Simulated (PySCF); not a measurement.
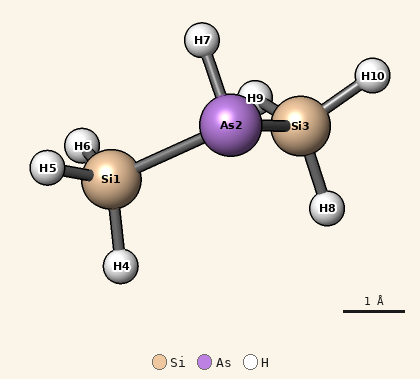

Fig. 1: The structure as given in the input (ball-and-stick view, seen at a tilt; atoms are numbered from 1 in the order of the input). Bond lengths as drawn: As–H 1.51 Å, As–Si 2.32 Å and H–Si 1.47 Å.

## Si2AsH7: NMR shielding calculation

The run: NMR shielding calculation of Si2AsH7, SMILES [SiH3][AsH][SiH3]. Method and program: GIAO WP04/pcSseg-0 NMR shielding, non-relativistic, gas phase (PySCF 2.14.0).

The geometry comes from this level: GFN2-xTB. Figures and captions count atoms from 1; the log counts them from 0 in places.

## Log
```
coarse grid: 37464 points
cycle   1  E = -2834.2763000003  dE = -1.388e+00  |g| = 2.126e-01  |ddm| = 2.930e+00
cycle   2  E = -2834.2732327270  dE =  3.067e-03  |g| = 2.308e-01  |ddm| = 1.062e+00
cycle   3  E = -2834.2936709753  dE = -2.044e-02  |g| = 2.233e-02  |ddm| = 6.024e-01
cycle   4  E = -2834.2939013352  dE = -2.304e-04  |g| = 4.734e-03  |ddm| = 6.473e-02
cycle   5  E = -2834.2939120345  dE = -1.070e-05  |g| = 7.208e-04  |ddm| = 1.409e-02
cycle   6  E = -2834.2939121673  dE = -1.328e-07  |g| = 1.108e-04  |ddm| = 1.347e-03
final grid: 74536 points
cycle   7  E = -2834.2938561312  dE = -4.539e-08  |g| = 9.873e-05  |ddm| = 1.523e-03
cycle   8  E = -2834.2938561320  dE = -7.503e-10  |g| = 9.353e-05  |ddm| = 4.404e-04
cycle   9  E = -2834.2938561359  dE = -3.942e-09  |g| = 1.333e-05  |ddm| = 2.346e-04
cycle  10  E = -2834.2938561360  dE = -4.957e-11  |g| = 2.522e-06  |ddm| = 3.293e-05
```

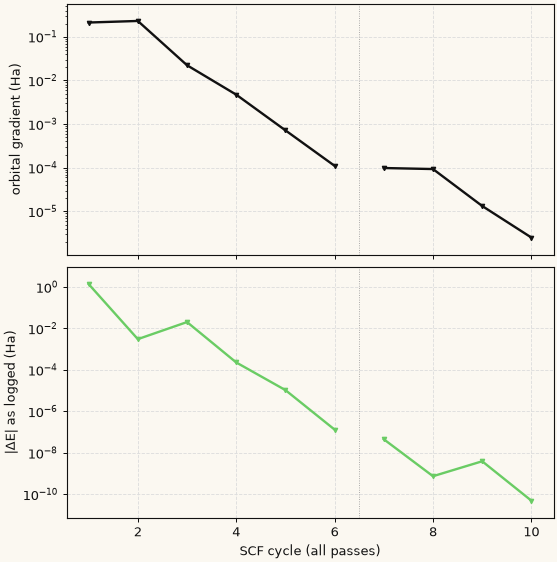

Fig. 2: Convergence of the self-consistent field: orbital gradient and size of the energy change against the SCF cycle. The dotted line marks the change from a coarse to the final integration grid. The first 6 cycles use a coarse grid, the final grid takes over at cycle 7, and the field converges after 10 cycles in all.

```
converged SCF energy = -2834.2938561360

GIAO shielding tensors (ppm)
atom      isotropic    diamagn.    paramagn.     s11        s22        s33       span
  0 Si     440.310     881.794    -441.484    390.992    431.409    498.529    107.536
  1 As    2060.203    2877.210    -817.008   1939.582   1958.270   2282.756    343.174
  2 Si     440.349     881.789    -441.440    390.339    432.213    498.495    108.156
  3 H       30.421      30.516      -0.095     26.708     27.894     36.660      9.952
  4 H       30.229      30.256      -0.027     26.226     27.593     36.869     10.643
  5 H       30.401      30.485      -0.084     26.326     28.421     36.457     10.130
  6 H       32.811      31.311       1.500     25.228     27.001     46.204     20.976
  7 H       30.412      30.519      -0.106     26.671     27.896     36.671     10.000
  8 H       30.399      30.488      -0.090     26.325     28.437     36.435     10.110
  9 H       30.230      30.241      -0.011     26.245     27.588     36.856     10.611
```

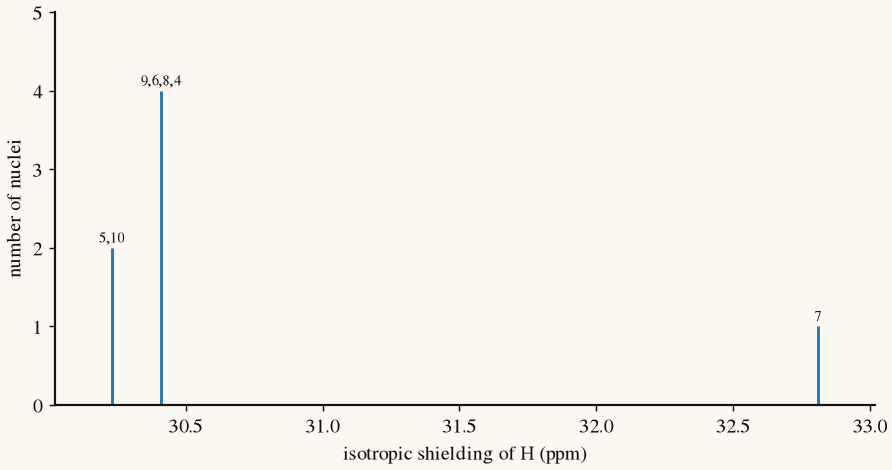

Fig. 3: Isotropic shieldings of the hydrogen nuclei in this fixed geometry, labelled by atom number; shielding grows to the right, so chemical shift grows to the left. The least shielded is H5 (30.2 ppm), the most shielded H7 (32.8 ppm).

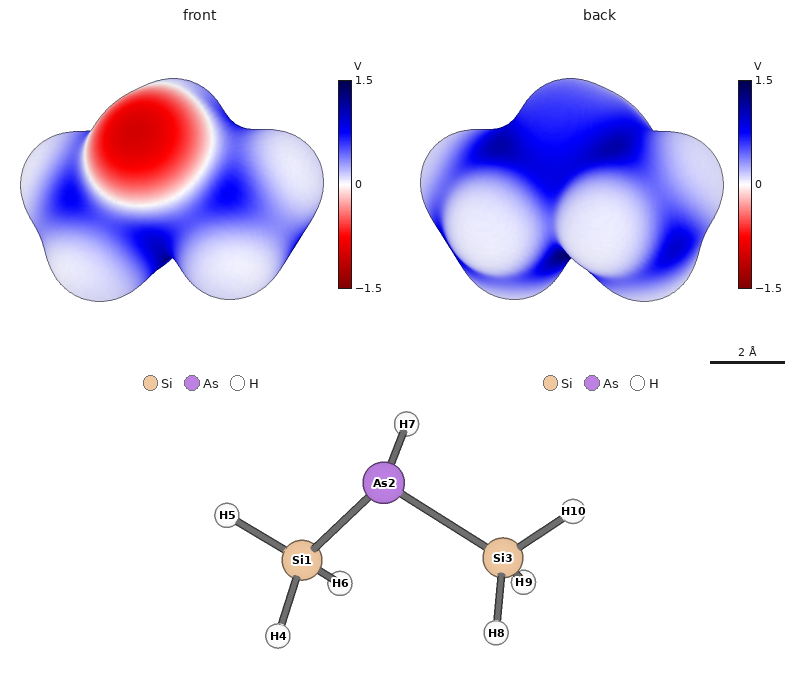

Fig. 4: The molecular electrostatic potential painted on the density surface at 0.002 e/bohr³, seen at a tilt and from behind; red is negative and blue positive. The bare structure is drawn below in the same view. Its dipole moment is 0.84 D.

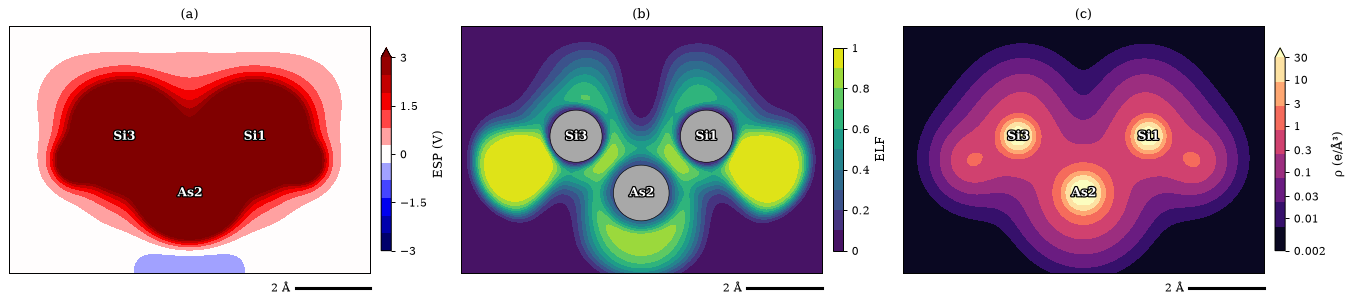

Fig. 5: (a) electrostatic potential; (b) electron localisation function; (c) electron density on the plane of atoms Si1, As2 and Si3. Grey discs, where drawn, cover atomic cores. The section cuts through Si and As sites.

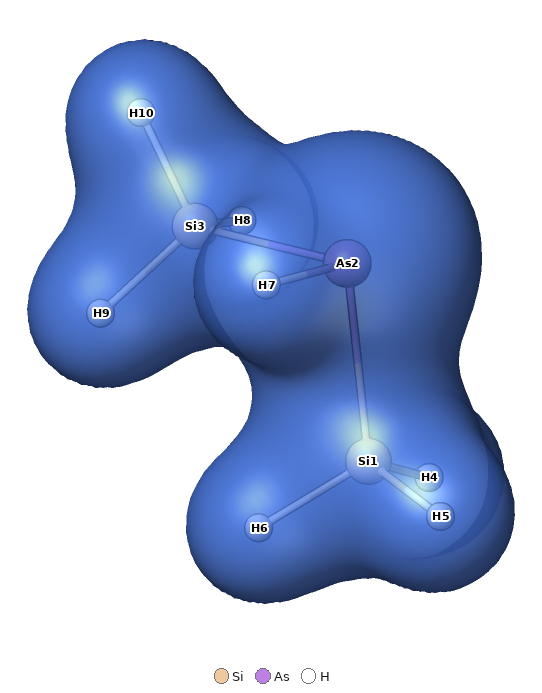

Fig. 6: Isosurface of the electron density at 0.1 e/Å³ (blue), seen at an oblique angle. At this value the surface is in one piece. On the grid the lowest density along these lines, outside the cores, is 0.5 e/Å³ (Si–As, 2.32 Å), 0.74 e/Å³ (Si–H, 1.47 Å) and 0.89 e/Å³ (As–H, 1.51 Å).

This output came from the following input.

## Input
```
{"job": {"kind": "nmr", "xc": "WP04", "basis": "pcSseg-0", "pop": false}, "charge": 0, "multiplicity": 1}
Si    -1.751130    -0.068290     0.102310
As     0.071597     1.264074     0.634752
Si     1.742729    -0.239287     0.063633
H     -1.946483    -1.081731     1.148106
H     -2.972587     0.745881     0.047817
H     -1.651558    -0.780924    -1.179626
H      0.081041     1.926008    -0.718969
H      1.855679    -1.253551     1.121182
H      1.540485    -0.952543    -1.206146
H      3.039110     0.445017    -0.035586
```

The first line tells a small driver script what to run in PySCF; the rest is the geometry in Å.

Launched with:
```bash
OMP_NUM_THREADS=1 python <driver script> task.json out
```

## Results in brief

| quantity | value |
| --- | --- |
| outcome | converged |
| total energy | −2834.293856 hartree |
| HOMO | −8.64 eV |
| LUMO | −1.92 eV |
| dipole moment | 0.84 D |
| isotropic shielding, Si | 440.3 ppm |
| isotropic shielding, As | 2060.2 ppm |
| isotropic shielding, H | 30.2 to 32.8 ppm |
| hardware | 1 CPU thread, shared host |
| wall time | 6.6 s |
| peak memory | 0.36 GiB |

## Remarks

Settings chosen away from the usual ones: WP04/pcSseg-0. Spin–orbit coupling is left out, which matters for the heavy atoms.

Hardware: one thread of AMD EPYC 7B13. The machine was shared with other jobs.
